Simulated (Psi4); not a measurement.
## Field calculation, with input and output: SiF₂ (part 1 of 2)

System: SiF₂.
Method: DLPNO-MP2/6-31G**, RHF, DKH3, in an applied electric field (Psi4 1.11).

The geometry comes from this level: GFN2-xTB.

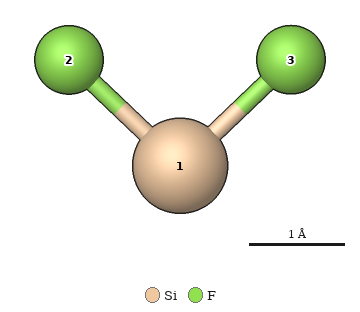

The structure (ball-and-stick view, seen on its broad side; atoms are numbered from 1 in the order of the input).

## The input (job.in)
```
memory 1.6 GB

molecule molecule1 {
  0 1
  Si     0.004220    -0.007680    -0.744810
  F      1.165930    -0.017340     0.380560
  F     -1.170150     0.025020     0.364240
  units angstrom
  symmetry c1
  no_reorient
  no_com
}

set globals {
  basis 6-31G**
  reference rhf
  scf_type df
  freeze_core true
  pno_convergence tight
  perturb_h true
  perturb_with dipole
  perturb_dipole [0.0, 0.01, 0.0]
  num_frozen_uocc 1
  relativistic dkh
  dkh_order 3
}

energy('dlpno-mp2')
```

Launch command:
```bash
psi4 job.in job.out -n 1
```

## Log
```
Psi4 1.11 release

Relativistic analytic gradients are not implemented yet, re-routing to finite differences.

   => Loading Basis Set <=

    Name: 6-31G**
    Role: ORBITAL
    Keyword: BASIS

         ---------------------------------------------------------
                                   SCF
                              RHF Reference
                        1 Threads,   1525 MiB Core
         ---------------------------------------------------------

  ==> Geometry <==

    Molecular point group: c1
    Full point group: C1

    Geometry (in Angstrom), charge = 0, multiplicity = 1:

       Center              X                  Y                   Z               Mass
    ------------   -----------------  -----------------  -----------------  -----------------
         SI           0.004220000000    -0.007680000000    -0.744810000000    27.976926534650
         F            1.165930000000    -0.017340000000     0.380560000000    18.998403162730
         F           -1.170150000000     0.025020000000     0.364240000000    18.998403162730

  Running in c1 symmetry.

  Rotational constants: A =      0.81076  B =      0.32506  C =      0.23203 [cm^-1]
  Rotational constants: A =  24306.09880  B =   9745.19060  C =   6956.19959 [MHz]
  Nuclear repulsion =  100.837503472181879

  Charge       = 0
  Multiplicity = 1
  Electrons    = 32
  Nalpha       = 16
  Nbeta        = 16

  ==> Algorithm <==

  SCF Algorithm Type is DF.
  DIIS enabled.
  MOM disabled.
  Fractional occupation disabled.
  Guess Type is SAD.
  Energy threshold   = 1.00e-08
  Density threshold  = 1.00e-08
  Integral threshold = 1.00e-12

  ==> Primary Basis <==

  Basis Set: 6-31G**
    Blend: 6-31G**
    Number of shells: 20
    Number of basis functions: 49
    Number of Cartesian functions: 49
    Spherical Harmonics?: false
    Max angular momentum: 2

   => Loading Basis Set <=

    Name: (6-31G** AUX)
    Role: JKFIT
    Keyword: DF_BASIS_SCF

   => Loading Basis Set <=

    Name: (6-31G** AUX)
    Role: DECON
    Keyword: BASIS_RELATIVISTIC

  ==> Integral Setup <==

  DFHelper Memory: AOs need 0.006 GiB; user supplied 1.118 GiB.
  SCF_SUBTYPE=INCORE selected. In-core MEM_DF algorithm will be used.
  Using in-core AOs.

  ==> MemDFJK: Density-Fitted J/K Matrices <==

    J tasked:                   Yes
    K tasked:                   Yes
    wK tasked:                   No
    Memory [MiB]:              1144
    Algorithm:                 Core
    Schwarz Cutoff:           1E-12
    Mask sparsity (%):       0.2499
    Fitting Condition:        1E-10

   => Auxiliary Basis Set <=

  Basis Set: (6-31G** AUX)
    Blend: CC-PVDZ-JKFIT
    Number of shells: 84
    Number of basis functions: 292
    Number of Cartesian functions: 292
    Spherical Harmonics?: false
    Max angular momentum: 3

  Perturbing V by 0.010000 mu(y).
    Computing 3-order Douglas-Kroll-Hess integrals.
    Adding Douglas-Kroll-Hess corrections to the potential integrals.
  Minimum eigenvalue in the overlap matrix is 7.2521929753E-03.
  Reciprocal condition number of the overlap matrix is 1.4523713893E-03.
    Using symmetric orthogonalization.

  ==> Pre-Iterations <==

  SCF Guess: Superposition of Atomic Densities via on-the-fly atomic UHF (no occupation information).

   -------------------------
    Irrep   Nso     Nmo
   -------------------------
     A         49      49
   -------------------------
    Total      49      49
   -------------------------

  ==> Iterations <==

                           Total Energy        Delta E     RMS |[F,P]|

   @DF-RHF iter SAD:  -487.57732075513263   -4.87577e+02   0.00000e+00
   @DF-RHF iter   1:  -488.51759225268444   -9.40271e-01   8.22469e-03 ADIIS/DIIS
   @DF-RHF iter   2:  -488.55497154769364   -3.73793e-02   5.39886e-03 ADIIS/DIIS
   @DF-RHF iter   3:  -488.57546877588084   -2.04972e-02   3.09168e-04 ADIIS/DIIS
   @DF-RHF iter   4:  -488.57563956576519   -1.70790e-04   5.65651e-05 DIIS
   @DF-RHF iter   5:  -488.57564809844683   -8.53268e-06   1.81435e-05 DIIS
   @DF-RHF iter   6:  -488.57564922500308   -1.12656e-06   3.51259e-06 DIIS
   @DF-RHF iter   7:  -488.57564926704077   -4.20377e-08   1.23889e-06 DIIS
   @DF-RHF iter   8:  -488.57564926959549   -2.55471e-09   4.56022e-07 DIIS
   @DF-RHF iter   9:  -488.57564927018836   -5.92877e-10   1.04909e-07 DIIS
   @DF-RHF iter  10:  -488.57564927023878   -5.04201e-11   2.36152e-08 DIIS
   @DF-RHF iter  11:  -488.57564927024123   -2.44427e-12   3.85320e-09 DIIS
  Energy and wave function converged.

  ==> Post-Iterations <==

    Orbital Energies [Eh]
    ---------------------

    Doubly Occupied:

       1A    -69.047168     2A    -26.318019     3A    -26.317110
       4A     -6.241555     5A     -4.319955     6A     -4.319925
       7A     -4.318021     8A     -1.598331     9A     -1.568332
      10A     -0.777282    11A     -0.694728    12A     -0.681830
      13A     -0.667050    14A     -0.631456    15A     -0.612863
      16A     -0.413671

    Virtual:

      17A      0.041451    18A      0.124113    19A      0.187993
      20A      0.305126    21A      0.375192    22A      0.474449
      23A      0.527154    24A      0.804883    25A      0.809141
      26A      0.842391    27A      0.950372    28A      1.138599
      29A      1.480956    30A      1.486250    31A      1.571526
      32A      1.580082    33A      1.603559    34A      1.663049
      35A      1.819075    36A      1.845979    37A      2.110912
      38A      2.124320    39A      2.129326    40A      2.139412
      41A      2.260260    42A      2.291689    43A      2.352613
      44A      2.406780    45A      3.116783    46A      3.191387
      47A      3.235382    48A      4.297446    49A      4.405519

    Final Occupation by Irrep:
              A
    DOCC [    16 ]
    NA   [    16 ]
    NB   [    16 ]

  @DF-RHF Final Energy:  -488.57564927024123

   => Energetics <=

    Nuclear Repulsion Energy =            100.8375034721818793
    One-Electron Energy =                -881.7717137801428180
    Two-Electron Energy =                 292.3585610377197099
    Total Energy =                       -488.5756492702412288

Computation Completed

Properties will be evaluated at   0.000000,   0.000000,   0.000000 [a0]

Properties computed using the SCF density matrix

 Multipole Moments:

 ------------------------------------------------------------------------------------
     Multipole            Electronic (a.u.)      Nuclear  (a.u.)        Total (a.u.)
 ------------------------------------------------------------------------------------

 L = 1.  Multiply by 2.5417464519 to convert [e a0] to [Debye]
 Dipole X            :         -0.0384865            0.0398732            0.0013868
 Dipole Y            :         -0.1683702           -0.0725655           -0.2409357
 Dipole Z            :          6.3266759           -7.0376047           -0.7109288
 Magnitude           :                                                    0.7506475

 ------------------------------------------------------------------------------------

	total time  =          0 seconds =       0.00 minutes

  //>>>>>>>>>>>>>>>>>>>>>>>>>>>>>>>>>>>//
  //             DLPNO-MP2             //
  //<<<<<<<<<<<<<<<<<<<<<<<<<<<<<<<<<<<//

   => Loading Basis Set <=

    Name: (6-31G** AUX)
    Role: RIFIT
    Keyword: DF_BASIS_MP2

   --------------------------------------------
                     DLPNO-MP2
   --------------------------------------------

  DLPNO convergence set to TIGHT.

  Detailed DLPNO thresholds and cutoffs:
    T_CUT_DO     = 5.000e-03
    T_CUT_PNO    = 1.000e-09
    T_CUT_DO_IJ  = 1.000e-05
    T_CUT_PRE    = 1.000e-06
    T_CUT_DO_PRE = 3.000e-02
    T_CUT_MKN    = 1.000e-03
    T_CUT_CLMO   = 1.000e-04
    T_CUT_CPAO   = 1.000e-04
    S_CUT        = 1.000e-08
    F_CUT        = 1.000e-05

  ==> Boys Localizer <==

    Convergence =   1.000E-12
    Maxiter     =        1000

    Iteration                   Metric       Residual
    @Boys    0   7.3612654966046884E+00              -
    @Boys    1   4.4021864248698307E+01   4.980203E+00
    @Boys    2   4.7741891806549745E+01   8.450409E-02
    @Boys    3   4.7981961159197674E+01   5.028484E-03
    @Boys    4   4.8003284903079070E+01   4.444117E-04
    @Boys    5   4.8014652289478370E+01   2.368043E-04
    @Boys    6   4.8028599019179694E+01   2.904682E-04
    @Boys    7   4.8037754034857784E+01   1.906159E-04
    @Boys    8   4.8043693980584329E+01   1.236516E-04
    @Boys    9   4.8049299267243875E+01   1.166706E-04
    @Boys   10   4.8053075429551797E+01   7.858933E-05
    @Boys   11   4.8055458982476154E+01   4.960251E-05
    @Boys   12   4.8058037380080009E+01   5.365462E-05
    @Boys   13   4.8061165617301988E+01   6.509290E-05
    @Boys   14   4.8063173072605316E+01   4.176876E-05
    @Boys   15   4.8065782619334769E+01   5.429410E-05
    @Boys   16   4.8068186188545624E+01   5.000583E-05
    @Boys   17   4.8070200704989837E+01   4.190956E-05
    @Boys   18   4.8071164412058835E+01   2.004791E-05
    @Boys   19   4.8072332944256544E+01   2.430838E-05
    @Boys   20   4.8073258427870684E+01   1.925190E-05
    @Boys   21   4.8073885487867152E+01   1.304384E-05
    @Boys   22   4.8074419027436882E+01   1.109832E-05
    @Boys   23   4.8074714792808322E+01   6.152240E-06
    @Boys   24   4.8074933384668796E+01   4.546920E-06
    @Boys   25   4.8075169825243826E+01   4.918168E-06
    @Boys   26   4.8075312035005133E+01   2.958071E-06
    @Boys   27   4.8075396245051692E+01   1.751628E-06
    @Boys   28   4.8075473291672878E+01   1.602621E-06
    @Boys   29   4.8075549521816342E+01   1.585635E-06
    @Boys   30   4.8075615605759943E+01   1.374585E-06
    @Boys   31   4.8075666796096613E+01   1.064788E-06
    @Boys   32   4.8075717957870751E+01   1.064193E-06
    @Boys   33   4.8075755821098653E+01   7.875749E-07
    @Boys   34   4.8075781354742830E+01   5.311127E-07
    @Boys   35   4.8075815231371607E+01   7.046506E-07
    @Boys   36   4.8075841630027178E+01   5.491047E-07
    @Boys   37   4.8075864172409844E+01   4.688921E-07
    @Boys   38   4.8075884373073130E+01   4.201831E-07
    @Boys   39   4.8075901783651332E+01   3.621479E-07
    @Boys   40   4.8075921280998379E+01   4.055534E-07
    @Boys   41   4.8075940125570639E+01   3.919753E-07
    @Boys   42   4.8075953383068097E+01   2.757616E-07
    @Boys   43   4.8075971848112786E+01   3.840807E-07
    @Boys   44   4.8075982738823640E+01   2.265313E-07
    @Boys   45   4.8075995698742240E+01   2.695716E-07
    @Boys   46   4.8076003878110484E+01   1.701341E-07
    @Boys   47   4.8076013709811768E+01   2.045033E-07
    @Boys   48   4.8076025462251096E+01   2.444554E-07
    @Boys   49   4.8076034912021470E+01   1.965589E-07
    @Boys   50   4.8076044814218378E+01   2.059695E-07
    @Boys   51   4.8076051874649195E+01   1.468596E-07
    @Boys   52   4.8076059877297020E+01   1.664581E-07
    @Boys   53   4.8076065836543521E+01   1.239546E-07
    @Boys   54   4.8076070528720081E+01   9.759901E-08
    @Boys   55   4.8076075845930660E+01   1.105999E-07
    @Boys   56   4.8076080977377686E+01   1.067360E-07
    @Boys   57   4.8076085202483355E+01   8.788374E-08
    @Boys   58   4.8076090397836452E+01   1.080652E-07
    @Boys   59   4.8076094602867599E+01   8.746616E-08
```

The Psi4 run behind this (3 atoms in its input) took 1.8 s (wall time) on one thread of Intel Xeon 6975P-C (Granite Rapids). The host was shared with other jobs.
